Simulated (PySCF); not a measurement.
**CH₆BFSi: density, localisation and related maps**

The calculation's input:

```
{"job": {"kind": "nmr", "xc": "PBE0", "basis": "pcSseg-1"}, "charge": 0, "multiplicity": 1}
C     -1.580391    -0.091723     0.123128
B     -0.206840     0.625832    -0.185394
F     -0.287314     1.878498    -0.618065
Si     1.582666    -0.206925    -0.009341
H     -2.383347     0.606257     0.353033
H     -1.513107    -0.821220     0.926760
H     -1.893287    -0.644717    -0.764720
H      2.283026     0.235268     1.205465
H      1.524315    -1.672795     0.075604
H      2.483162     0.096177    -1.128996
```

Command:

```sh
OMP_NUM_THREADS=1 python probes_run.py task.json out
```

Geometry: GFN2-xTB.

Theory: PySCF, PBE0/pcSseg-1, SCF density, gas phase, non-relativistic.

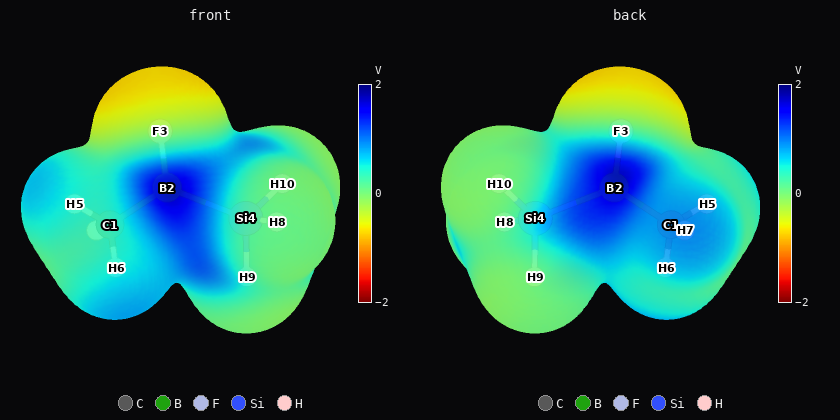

Figure 1. The molecular electrostatic potential painted on the density surface at 0.002 e/bohr³, seen from the front and from behind; the colour scale runs from red (negative) to blue (positive).

**Which sites attract a positive test charge, and which a negative one?**

A positive charge is drawn to the negative regions and a negative charge to the positive ones. The most negative region (about −0.7 V, or −16 kcal/mol for a unit charge) lies over F3, the most positive (about +1.7 V, or +39 kcal/mol for a unit charge) over B2.

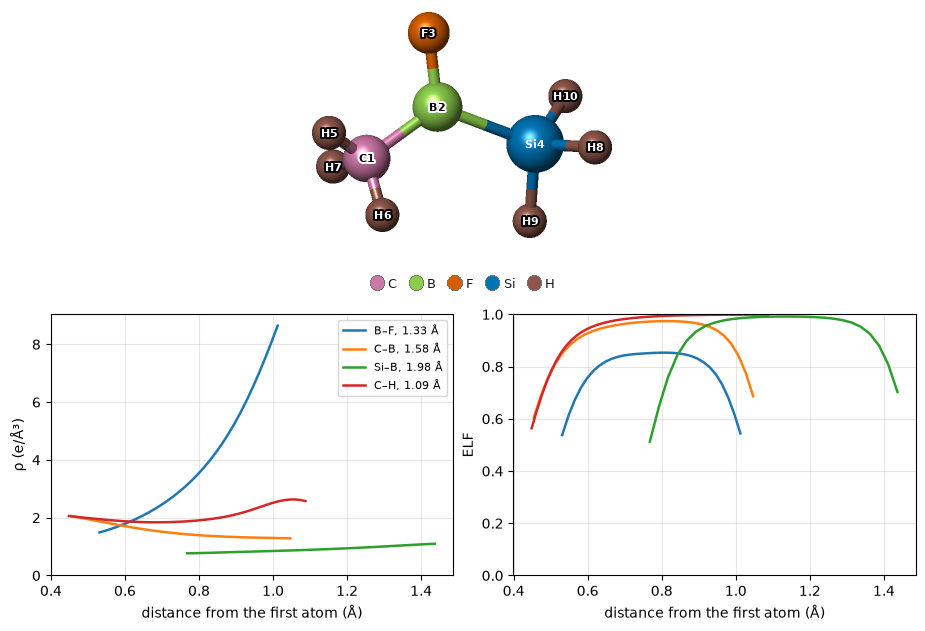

Figure 2. Electron density and ELF along straight lines between neighbouring atoms. The curves leave out the atomic cores. The structure is drawn too.

**What kind of bonding do the profiles show?**

B–F (1.33 Å): ρ is about 2.2 e/Å³ halfway; the ELF peaks at about 0.85 between the atoms (a shared but strongly polarised pair).
C–B (1.58 Å): ρ at the midpoint is about 1.4 e/Å³; the ELF peaks at about 1 between the atoms; a covalent bond.
Si–B (1.98 Å): ρ at the midpoint is about 0.84 e/Å³; the ELF peaks at about 1 between the atoms (localised, covalent bonding).
C–H (1.09 Å): the density is about 1.9 e/Å³ at the midpoint; the ELF climbs to about 1 towards the hydrogen, as it does in any bond to H; an ordinary covalent bond to hydrogen.

Cost: the PBE0/pcSseg-1 NMR shielding run behind this (10 atoms in its input) took 10 s on one thread of Arm Neoverse V1, with a peak memory of 0.47 GiB. The host was shared with other jobs, which can slow a run.
